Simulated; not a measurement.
# C₂H₅FOSi (SMILES FC1CO[SiH2]1): what the fields show

Input file:

```
crystal:
  periodic: [false, false, false]
  atoms:
    - {symbol: F, position_ang: [-1.820442, -0.327824, -0.810927]}
    - {symbol: C, position_ang: [-0.876057, -0.083056, 0.166904]}
    - {symbol: C, position_ang: [0.290658, -1.089798, 0.153307]}
    - {symbol: O, position_ang: [1.429882, -0.216350, -0.011946]}
    - {symbol: Si, position_ang: [0.510319, 1.162132, -0.206804]}
    - {symbol: H, position_ang: [-1.390485, -0.023790, 1.127827]}
    - {symbol: H, position_ang: [0.197314, -1.773360, -0.695478]}
    - {symbol: H, position_ang: [0.400793, -1.665085, 1.076040]}
    - {symbol: H, position_ang: [0.820808, 2.228653, 0.780427]}
    - {symbol: H, position_ang: [0.520210, 1.737278, -1.576348]}
basis:
  gaussian: {orbitals: def2-TZVPP}
hamiltonian: {xc: pbe0, dispersion: d4}
output: {orbitals: {seedname: orbitals}}
```

Run with:

```sh
dft run in.yaml --threads 4 --pin off --events-out ev --progress --plain --max-ram 10444MiB
```

Geometry: PBE0-D4/def2-TZVP.

These are results of RKS PBE0-D4/def2-TZVPP, not measurements.

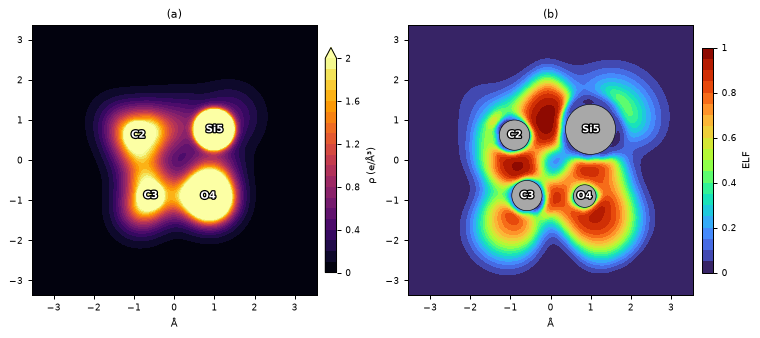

Figure 1. (a) electron density; (b) ELF on the plane of atoms C2, Si5 and O4. Grey discs cover the atomic cores in the ELF map.

Interpret the plot.

- The plane passes through C, O and Si nuclei.
- C–O (1.45 Å): ρ at the midpoint is about 1.9 e/Å³, with its minimum of 1.7 e/Å³ about 0.5 Å from C; the ELF peaks at about 0.85 between the atoms (a polar covalent bond).
- C–C (1.54 Å): ρ is about 1.7 e/Å³ halfway; the ELF peaks at about 0.95 between the atoms: a shared electron pair.
- Si–O (1.67 Å): ρ at the midpoint is about 1.2 e/Å³; the ELF peaks at about 0.90 between the atoms (a polar covalent bond).
- C–Si (1.90 Å): ρ at the midpoint is about 0.93 e/Å³; the ELF peaks at about 0.95 between the atoms (a shared electron pair).
- The ELF also peaks beside O4, away from the bonds: lone-pair regions.

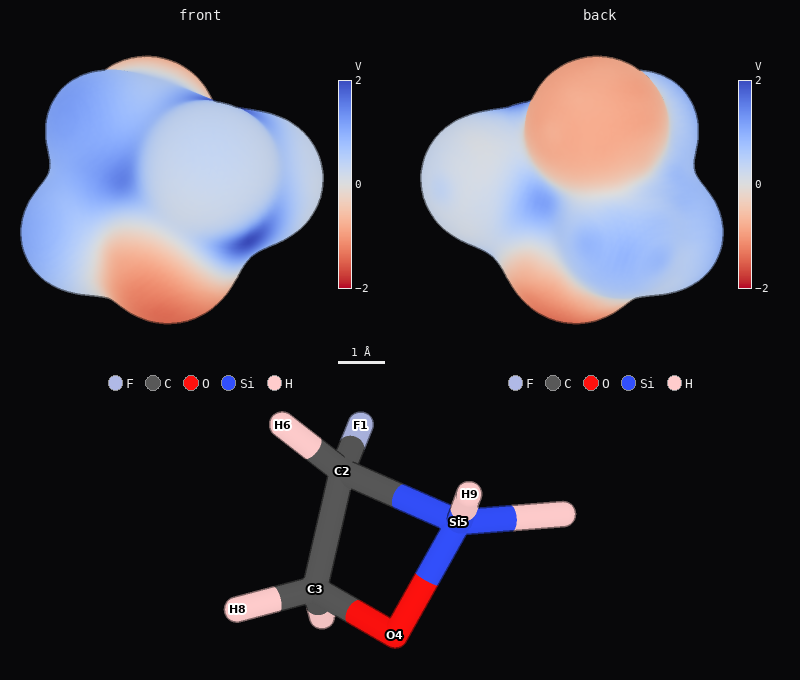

Figure 2. The electrostatic potential painted on the density surface at 0.002 e/bohr³, seen from the front and from behind; red is negative and blue positive. The bare structure is drawn below in the same view.

Which sites attract a positive test charge, and which a negative one?

A positive charge is drawn to the negative regions and a negative charge to the positive ones. The most negative region (about −1.4 V) lies over O4, the most positive (about +1.9 V) over Si5. O4 is a likely acceptor of a hydrogen bond.

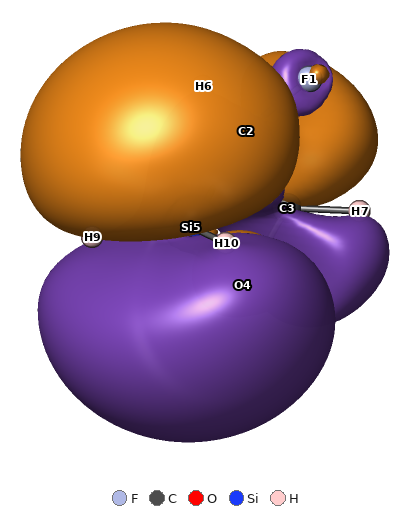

Figure 3. The LUMO at ±0.05 Å⁻³ᐟ² (orange and purple are the two phases), seen at an oblique angle.

What is the character of this orbital?

By Hirshfeld shares it lies mainly on Si5 (about 60 %), C2 (about 10 %), O4 (about 5 %), H10 (about 5 %), H9 (about 5 %) and C3 (about 5 %). Its energy is −0.48 eV.

Time and hardware: a run of the PBE0-D4/def2-TZVPP single point behind this (10 atoms in its input) needed 1.4 s of wall time on 4 threads of Intel Xeon 6975P-C. The host was shared, so the time is rough. The program was a development build.
